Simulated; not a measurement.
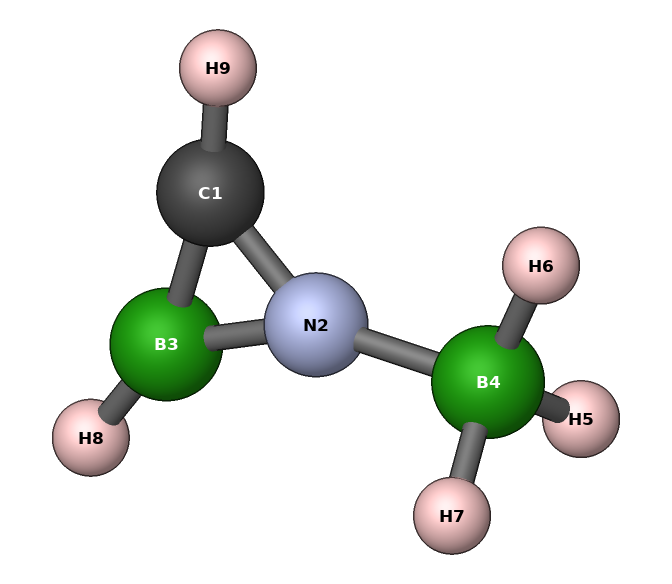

The questions are on Mulliken charges. The geometry was computed by an optimisation with PBE0-D4/def2-TZVP. No frequency run is at hand to confirm it as a minimum. Method: RKS PBE0-D4/def2-TZVP.

Q: Which atom carries the highest charge (most positive or least negative)?

A: H9 (0.19 e).

Q: And the lowest?

A: B4 (−0.35 e).

List the Mulliken charges.

| atom | value (e) |
| --- | --- |
| C1 | 0.06 |
| N2 | 0.16 |
| B3 | −0.10 |
| B4 | −0.35 |
| H5 | 0.00 |
| H6 | −0.04 |
| H7 | 0.00 |
| H8 | 0.09 |
| H9 | 0.19 |

Mulliken values depend strongly on the basis set and can even reverse the polarity of a bond.

Time and hardware: a run of the PBE0-D4/def2-TZVP calculation behind this (9 atoms in its input) took 21 s of wall time on 2 threads of Intel Xeon Platinum 8259CL. The host was shared, and the program was a development build.
